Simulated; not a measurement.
**What a change does: single-point calculation on C$_{3}$H$_{5}$Si**

System: C$_{3}$H$_{5}$Si, charge +1.
Method of run A: RKS PBE-D4/def2-TZVPP.

The geometry comes from this level: PBE0-D4/def2-TZVP. Text and figures count atoms from 1; the logs count them from 0 in places.

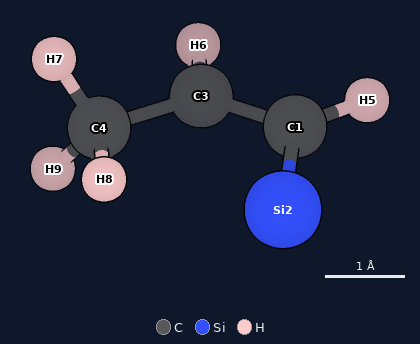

Fig. 1: The structure as given in the input (ball-and-stick view, seen at a tilt; atoms are numbered from 1 in the order of the input). Bond lengths as drawn: C–C 1.36 to 1.48 Å, C–H 1.09 to 1.11 Å and C–Si 1.79 Å.

The input, run A:
```yaml
crystal:
  periodic: [false, false, false]
  atoms:
    - {symbol: C, position_ang: [-0.034696, 0.989634, -1.027517]}
    - {symbol: Si, position_ang: [-1.110950, -0.122069, -1.923124]}
    - {symbol: C, position_ang: [0.355617, 0.489752, 0.175924]}
    - {symbol: C, position_ang: [-0.055384, -0.829782, 0.706721]}
    - {symbol: H, position_ang: [0.307903, 1.969305, -1.352506]}
    - {symbol: H, position_ang: [1.014910, 1.074048, 0.817697]}
    - {symbol: H, position_ang: [0.822745, -1.454293, 0.901088]}
    - {symbol: H, position_ang: [-0.723790, -1.404631, 0.039160]}
    - {symbol: H, position_ang: [-0.576356, -0.711965, 1.662557]}
basis:
  gaussian: {orbitals: def2-TZVPP}
total_charge: 1
hamiltonian: {xc: pbe, dispersion: d4}
```

Command:
```bash
dft run in.yaml --threads 2 --pin off --events-out ev --progress --plain --max-ram 4352MiB
```

Hardware: 2 threads of Arm Neoverse V2, 23 GiB of memory available, shared host.

Output (run A):
```
Functional definition: PBE
  parameter kappa = 0.804
  parameter beta = 0.06672455060314922
  exchange = pbe_x(kappa = kappa, mu = beta*pi^2/3)
  correlation = pbe_c(beta = beta)
1123 factors; their error is unknown
mean field evaluation 1: about -10977.9546 eV, gradient 1.4e2 eV
mean field evaluation 2: about -10101.2468 eV, gradient 4.5e2 eV
mean field evaluation 4: about -11049.2400 eV, gradient 4.1e1 eV
mean field evaluation 8: about -11053.4904 eV, gradient 9.9e-1 eV
mean field evaluation 16: about -11053.4604 eV, gradient 1.3e-3 eV
mean field -11053.46043388 eV, -406.2071786405 hartree, gradient 4.7e-5 eV, S^2 0.000000; 0 other end points of the search recorded, 0 dependent functions left out
reference -11053.46047034 eV, -406.2071799805 hartree; 18, 18 occupied and 187, 187 virtual orbitals, 1123 factors
Total energy: -11053.63197471 eV, -406.2134826496 hartree
```

For run B the input was changed thus:
```diff
-    - {symbol: C, position_ang: [-0.034696, 0.989634, -1.027517]}
-    - {symbol: Si, position_ang: [-1.110950, -0.122069, -1.923124]}
-    - {symbol: C, position_ang: [0.355617, 0.489752, 0.175924]}
-    - {symbol: C, position_ang: [-0.055384, -0.829782, 0.706721]}
-    - {symbol: H, position_ang: [0.307903, 1.969305, -1.352506]}
-    - {symbol: H, position_ang: [1.014910, 1.074048, 0.817697]}
-    - {symbol: H, position_ang: [0.822745, -1.454293, 0.901088]}
-    - {symbol: H, position_ang: [-0.723790, -1.404631, 0.039160]}
-    - {symbol: H, position_ang: [-0.576356, -0.711965, 1.662557]}
+    - {symbol: C, position_ang: [-0.389481, 0.914523, -0.574907]}
+    - {symbol: Si, position_ang: [-1.298515, -0.271810, -1.556179]}
+    - {symbol: C, position_ang: [0.219105, 0.349123, 0.502289]}
+    - {symbol: C, position_ang: [0.147919, -1.089926, 0.843097]}
+    - {symbol: H, position_ang: [-0.293446, 1.981291, -0.763127]}
+    - {symbol: H, position_ang: [0.806257, 0.968136, 1.180526]}
+    - {symbol: H, position_ang: [1.151671, -1.526399, 0.871918]}
+    - {symbol: H, position_ang: [-0.452583, -1.698224, 0.141346]}
+    - {symbol: H, position_ang: [-0.284271, -1.225986, 1.839884]}
```

How does run B compare with run A?

The energy is the same within 0.01 kcal/mol.

Output (run B):
```
Functional definition: PBE
  parameter kappa = 0.804
  parameter beta = 0.06672455060314922
  exchange = pbe_x(kappa = kappa, mu = beta*pi^2/3)
  correlation = pbe_c(beta = beta)
1123 factors; their error is unknown
mean field evaluation 1: about -10977.9666 eV, gradient 1.4e2 eV
mean field evaluation 2: about -10102.1110 eV, gradient 4.5e2 eV
mean field evaluation 4: about -11049.2390 eV, gradient 4.1e1 eV
mean field evaluation 8: about -11053.4904 eV, gradient 9.9e-1 eV
mean field evaluation 16: about -11053.4604 eV, gradient 1.3e-3 eV
mean field -11053.46038747 eV, -406.2071769350 hartree, gradient 4.7e-5 eV, S^2 0.000000; 0 other end points of the search recorded, 0 dependent functions left out
reference -11053.46042393 eV, -406.2071782750 hartree; 18, 18 occupied and 187, 187 virtual orbitals, 1123 factors
Total energy: -11053.63196018 eV, -406.2134821156 hartree
```

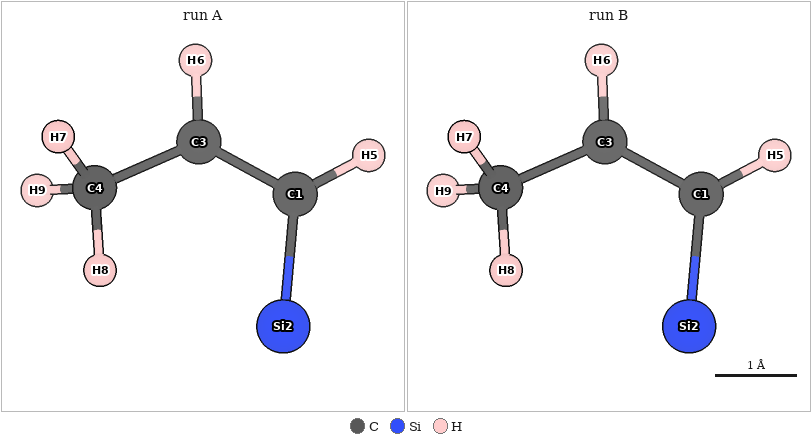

Fig. 2: The two input geometries at one scale (ball-and-stick view, seen at a tilt). The atoms keep their places after the best rigid fit (all moves are under 0.005 Å).

The two runs side by side:

| quantity | run A | run B |
| --- | --- | --- |
| outcome | converged | converged |
| total energy (hartree) | −406.213483 | −406.213482 |
| basis functions | 205 | 205 |
| wall time (shared host) | 2.2 s | 2.2 s |
